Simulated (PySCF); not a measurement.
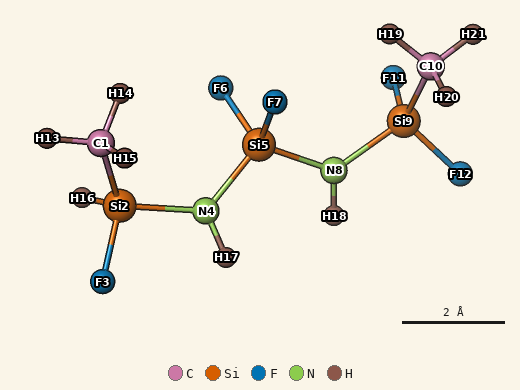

Figure 1. The input geometry (ball-and-stick view, seen at a tilt; atoms are numbered from 1 in the order of the input). Bond lengths as drawn: C–H 1.09 Å, C–Si 1.87 to 1.88 Å, F–Si 1.60 to 1.62 Å, H–N 1.01 Å, H–Si 1.45 Å and N–Si 1.70 to 1.74 Å.

NMR shielding calculation of C$_{2}$H$_{9}$F$_{5}$N$_{2}$Si$_{3}$

- system: C$_{2}$H$_{9}$F$_{5}$N$_{2}$Si$_{3}$, SMILES C[Si@H](F)N[Si](F)(F)N[Si](C)(F)F
- method: GIAO PBE0/6-31G* NMR shielding, non-relativistic, gas phase (PySCF 2.14.0)

The geometry comes from this level: GFN2-xTB. Figures and captions count atoms from 1; the log counts them from 0 in places.

Input:
```
{"job": {"xc": "PBE0", "basis": "6-31G*", "kind": "nmr", "pop": false}, "charge": 0, "multiplicity": 1}
C     -3.529026     0.749979     0.237063
Si    -2.917063    -1.018265     0.458849
F     -3.485055    -1.637641     1.840504
N     -1.202749    -1.059885     0.729647
Si    -0.019460    -0.278559    -0.208803
F     -0.444831    -0.327689    -1.748436
F      0.012814     1.309023    -0.001947
N      1.543287    -0.893024     0.105970
Si     3.027623    -0.294252    -0.523900
C      3.261017     1.559108    -0.384425
F      3.238059    -0.800333    -2.031238
F      4.146385    -1.149382     0.245783
H     -4.595962     0.786101     0.037917
H     -3.018478     1.230680    -0.591288
H     -3.337845     1.342792     1.128563
H     -3.306782    -1.970230    -0.569317
H     -0.899100    -1.558463     1.547998
H      1.591852    -1.810357     0.516830
H      2.445025     2.090504    -0.863434
H      3.293384     1.876842     0.653067
H      4.187985     1.869994    -0.858409
```

The first line tells a small driver script what to run in PySCF; the rest is the geometry in Å.

Run on 1 CPU thread, shared host.

Launch command:
```bash
OMP_NUM_THREADS=1 python <driver script> task.json out
```

Log:
```
coarse grid: 20184 points
cycle   1  E = -1557.9548122196  dE =  1.288e+00  |g| = 1.257e+00  |ddm| = 4.222e+00
cycle   2  E = -1557.7636288256  dE =  1.912e-01  |g| = 1.684e+00  |ddm| = 2.123e+00
cycle   3  E = -1558.2325031301  dE = -4.689e-01  |g| = 1.316e-01  |ddm| = 1.249e+00
cycle   4  E = -1558.2357485685  dE = -3.245e-03  |g| = 4.025e-02  |ddm| = 1.230e-01
cycle   5  E = -1558.2360836057  dE = -3.350e-04  |g| = 8.872e-03  |ddm| = 3.404e-02
cycle   6  E = -1558.2361014651  dE = -1.786e-05  |g| = 2.453e-03  |ddm| = 8.672e-03
cycle   7  E = -1558.2361028569  dE = -1.392e-06  |g| = 4.611e-04  |ddm| = 2.102e-03
final grid: 186552 points
cycle   8  E = -1558.1788127273  dE = -2.756e-05  |g| = 9.567e-03  |ddm| = 1.832e-02
cycle   9  E = -1558.1787996225  dE =  1.310e-05  |g| = 1.249e-02  |ddm| = 1.658e-02
cycle  10  E = -1558.1788344408  dE = -3.482e-05  |g| = 1.149e-03  |ddm| = 9.338e-03
cycle  11  E = -1558.1788347006  dE = -2.598e-07  |g| = 1.112e-04  |ddm| = 8.977e-04
cycle  12  E = -1558.1788347029  dE = -2.282e-09  |g| = 3.592e-05  |ddm| = 1.130e-04
cycle  13  E = -1558.1788347031  dE = -2.292e-10  |g| = 1.233e-05  |ddm| = 3.544e-05
```

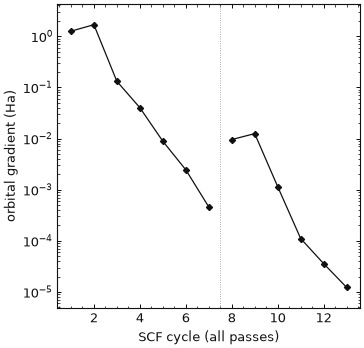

Figure 2. Convergence of the self-consistent field: orbital gradient against the SCF cycle. The dotted line marks the change from a coarse to the final integration grid. The first 7 cycles use a coarse grid, the final grid takes over at cycle 8, and the field converges after 13 cycles in all.

```
converged SCF energy = -1558.1788347031

GIAO shielding tensors (ppm)
atom      isotropic    diamagn.    paramagn.     s11        s22        s33       span
  0 C      193.287     253.968     -60.681    186.692    189.568    203.600     16.909
  1 Si     397.951     878.618    -480.667    351.775    413.835    428.243     76.468
  2 F      363.175     465.364    -102.189    316.876    380.516    392.133     75.257
  3 N      230.539     329.307     -98.768    193.549    223.481    274.588     81.039
  4 Si     459.389     884.982    -425.593    443.006    447.305    487.855     44.849
  5 F      325.860     472.719    -146.858    284.497    305.607    387.478    102.981
  6 F      325.990     476.661    -150.671    284.750    310.095    383.125     98.376
  7 N      222.959     329.862    -106.903    198.938    206.898    263.042     64.104
  8 Si     430.344     877.510    -447.166    400.610    417.381    473.041     72.431
  9 C      198.787     254.011     -55.224    193.833    195.659    206.869     13.037
 10 F      308.156     467.247    -159.091    255.959    289.245    379.264    123.304
 11 F      336.153     466.079    -129.926    280.017    321.903    406.539    126.522
 12 H       32.109      27.285       4.824     27.669     28.625     40.034     12.365
 13 H       32.066      33.062      -0.997     26.943     32.156     37.098     10.154
 14 H       31.893      31.359       0.534     28.054     30.045     37.582      9.528
 15 H       26.575      29.336      -2.761     22.752     24.586     32.386      9.634
 16 H       31.887      33.343      -1.456     23.681     30.885     41.095     17.414
 17 H       31.287      32.464      -1.177     23.189     30.425     40.246     17.056
 18 H       31.823      33.376      -1.553     26.352     31.680     37.437     11.085
 19 H       32.094      31.195       0.899     27.901     29.844     38.536     10.635
 20 H       32.171      26.453       5.718     27.187     28.874     40.451     13.265
```

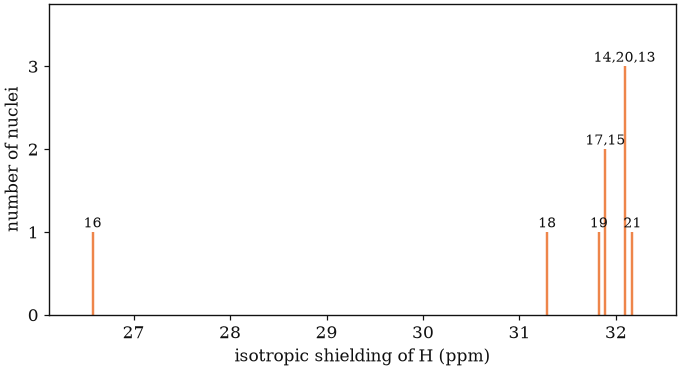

Figure 3. Isotropic shieldings of the hydrogen nuclei in this fixed geometry, labelled by atom number; shielding grows to the right, so chemical shift grows to the left. The least shielded is H16 (26.6 ppm), the most shielded H21 (32.2 ppm).

Key numbers:

| quantity | value |
| --- | --- |
| outcome | converged |
| total energy | −1558.178835 hartree |
| HOMO | −8.07 eV |
| LUMO | 0.72 eV |
| dipole moment | 1.81 D |
| isotropic shielding, C | 193.3 to 198.8 ppm |
| isotropic shielding, Si | 398.0 to 459.4 ppm |
| isotropic shielding, F | 308.2 to 363.2 ppm |
| isotropic shielding, N | 223.0 to 230.5 ppm |
| isotropic shielding, H | 26.6 to 32.2 ppm |
| wall time | 42 s |
| peak memory | 0.97 GiB |

Hardware: one thread of Arm Neoverse V1. The machine was shared with other jobs.
